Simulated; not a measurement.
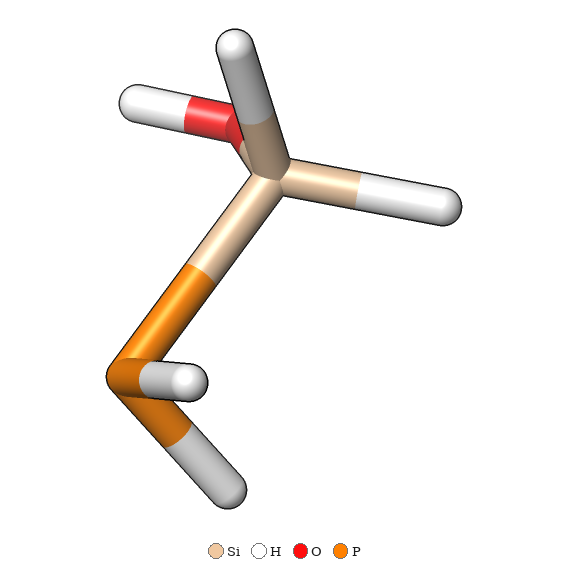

Figure made from data computed with an electronic-structure code.

A stick model of a molecule. Every bond is drawn as one stick, whatever its order.

> Count the atoms of each element.

H₅OPSi, 8 atoms: 5 hydrogen, 1 oxygen, 1 phosphorus and 1 silicon.

> How many atoms are distinct by symmetry?

8: 1 Si, 1 H, 1 H, 1 O, 1 P, 1 H, 1 H, 1 H.

Timing: the PBE0-D4/def2-TZVP relaxation behind this (8 atoms in its input) needed 12 s of wall time on 4 threads of Arm Neoverse V1. The host was shared with other jobs. The program was a development build.
